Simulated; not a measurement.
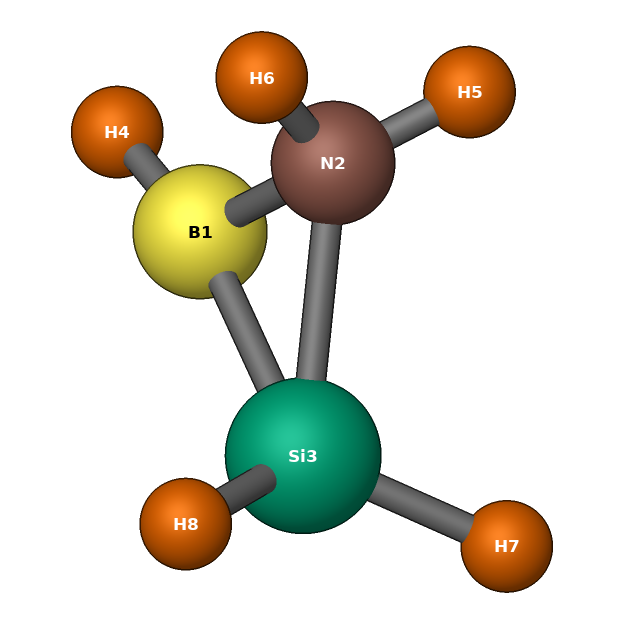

The questions are on Mulliken charges. Charge +1, singlet. The geometry was computed by an optimisation with PBE0-D4/def2-TZVP. No frequency run is at hand to confirm it as a minimum. Properties computed with RKS PBE0-D4/def2-TZVP.

List the Mulliken charges.

| atom | value (e) |
| --- | --- |
| B1 | 0.16 |
| N2 | −0.36 |
| Si3 | 0.19 |
| H4 | 0.16 |
| H5 | 0.32 |
| H6 | 0.32 |
| H7 | 0.10 |
| H8 | 0.10 |

Mulliken values depend strongly on the basis set and can even reverse the polarity of a bond.

Cost: the PBE0-D4/def2-TZVP run behind this (8 atoms in its input) took 14 s of wall time on 2 threads of Arm Neoverse V2. The host was shared, so the time is rough. The program was a development build.
